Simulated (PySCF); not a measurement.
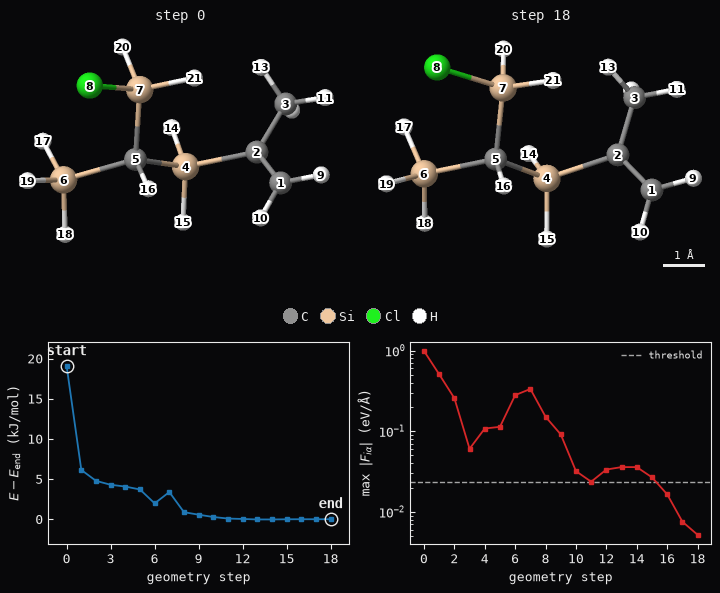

First and last geometry of a relaxation of C4H13ClSi3, with the history of the run. Style: ball-and-stick. Shown at a tilt.

The start comes from GFN2-xTB.

Computed with PBE0-D3(BJ)/def2-SVP geometry optimisation, gas phase (PySCF). 

Read the history and describe the run.

Answer. It converged. The atom that moves furthest after the best rigid fit is an H atom (0.79 Å). By element the largest moves are H 0.79 Å, Cl 0.75 Å, C 0.47 Å, Si 0.35 Å. Near-neighbour distances that change, for instance: Cl–Si 2.021 → 2.079 Å, C–Si 1.896 → 1.863 Å, H–Si 1.465 → 1.497 Å, C–H 1.080 → 1.097 Å. Bond angles that change, for instance: C–C–Si 121.6° → 118.4°, C–Si–C 109.5° → 112.7°, C–C–Si 117.4° → 119.6°. Among other motions, groups turn about C–Si by about 35°. The energy falls by 19.1 kJ/mol in 18 geometry steps. The largest force component goes from 0.99 to 0.0052 eV/Å.

Timing: the PBE0-D3(BJ)/def2-SVP geometry optimisation behind this (21 atoms in its input) needed 8.7 min (wall time) on one thread (processor not recorded).
